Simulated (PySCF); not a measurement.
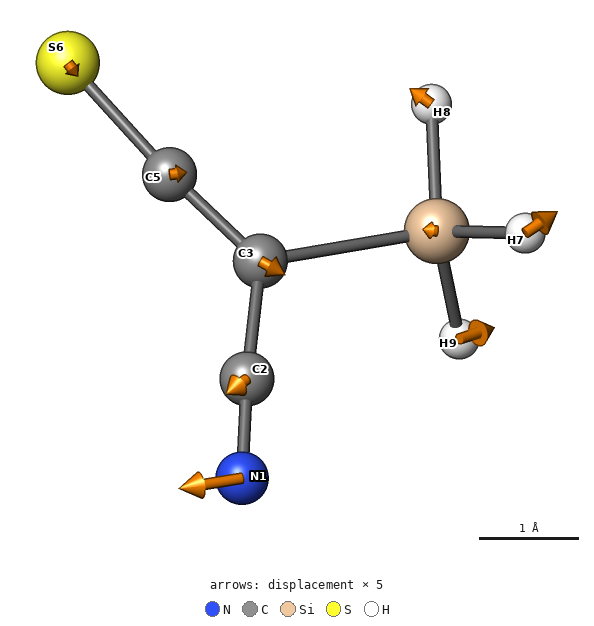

This is a relaxation of C3H3NSSi. The starting structure is drawn; orange arrows show the displacements, magnified 5 times. The two geometries are superimposed by the best rigid fit.

The picture is a ball-and-stick view, seen at a tilt.

The start comes from GFN2-xTB. Its atoms were then displaced at random by about 0.01 Å.

All numbers below come from PySCF, PBE0-D3(BJ)/def2-SVP geometry optimisation, gas phase. 

Which element moves most?

Nitrogen: up to 0.14 Å, against 0.10 Å for hydrogen.

What did the optimiser do to the structure, and how much energy did it gain?

The energy falls by 15.3 kJ/mol in 6 geometry steps. The N atom moves most after the best rigid fit: 0.14 Å. By element the largest moves are N 0.14 Å, H 0.10 Å, C 0.06 Å, S 0.04 Å, Si 0.03 Å. Near-neighbour distances that change, for instance: C–Si 1.968 → 1.898 Å, H–Si 1.435 → 1.490 Å, C–C 1.289 → 1.325 Å, H–Si 1.461 → 1.490 Å. Among the angles between lasting bonds that change: C–C–Si 114.1° → 119.6°, C–Si–H 105.0° → 108.9°, C–Si–H 105.5° → 108.8°. Cost: 32 s on 1 thread of Arm Neoverse V1 (shared host).
